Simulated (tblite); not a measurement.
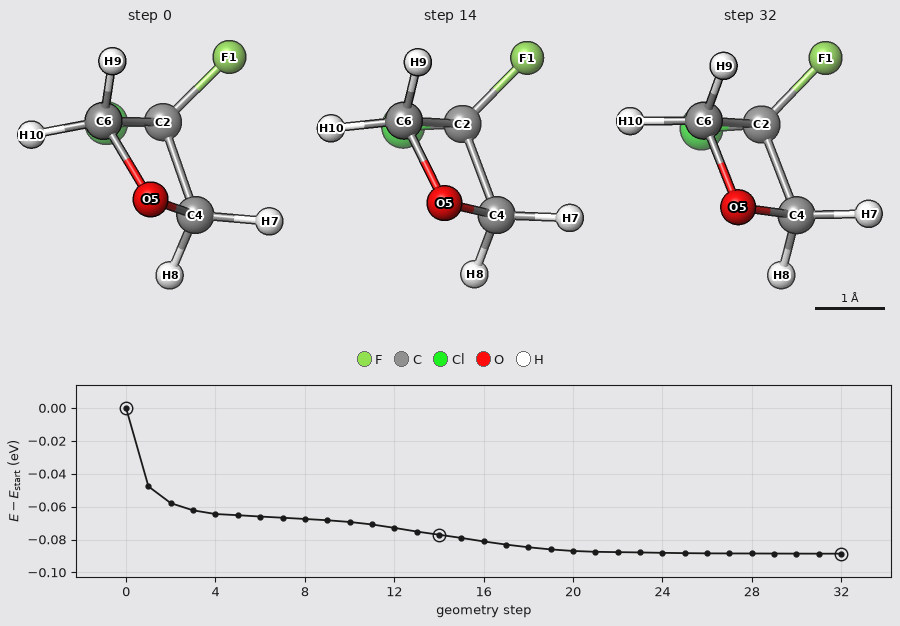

Frames of a relaxation of C₃H₄ClFO, marked on the history of the run. Style: ball-and-stick. Shown from a free direction.

All numbers below come from GFN2-xTB geometry optimisation, gas phase in tblite 0.8.0. 

### What happens along the run?

The energy falls by 0.089 eV in 32 geometry steps. The largest move after the best rigid fit is that of the O atom, 0.25 Å. By element the largest moves are O 0.25 Å, H 0.20 Å, Cl 0.11 Å, F 0.10 Å, C 0.04 Å. Among the contacts that change: C–O 1.453 → 1.428 Å, C–C 1.541 → 1.528 Å, C–F 1.367 → 1.360 Å, C–H 1.098 → 1.093 Å. Among the angles between lasting bonds that change: C–O–C 90.4° → 93.2°. Cost: 0.24 s on 1 thread of Arm Neoverse N1, with other jobs on the host. From step 0 to 14: the O atom moves most (0.13 Å), energy −0.077 eV. From step 14 to 32: the O atom moves most (0.12 Å), energy −0.012 eV.

| step | E − E(0), eV |
| --- | --- |
| 0 | 0.0000 |
| 1 | -0.0477 |
| 2 | -0.0579 |
| 3 | -0.0622 |
| 4 | -0.0645 |
| 5 | -0.0652 |
| 6 | -0.0660 |
| 7 | -0.0667 |
| 8 | -0.0675 |
| 9 | -0.0683 |
| 10 | -0.0693 |
| 11 | -0.0708 |
| 12 | -0.0729 |
| 13 | -0.0751 |
| 15 | -0.0790 |
| 16 | -0.0811 |
| 17 | -0.0831 |
| 18 | -0.0847 |
| 19 | -0.0860 |
| 20 | -0.0870 |
| 22 | -0.0877 |
| 23 | -0.0879 |
| 24 | -0.0881 |
| 25 | -0.0883 |
| 26 | -0.0884 |
| 27 | -0.0885 |
| 29 | -0.0885 |
| 30 | -0.0886 |
| 31 | -0.0886 |
| 32 | -0.0886 |
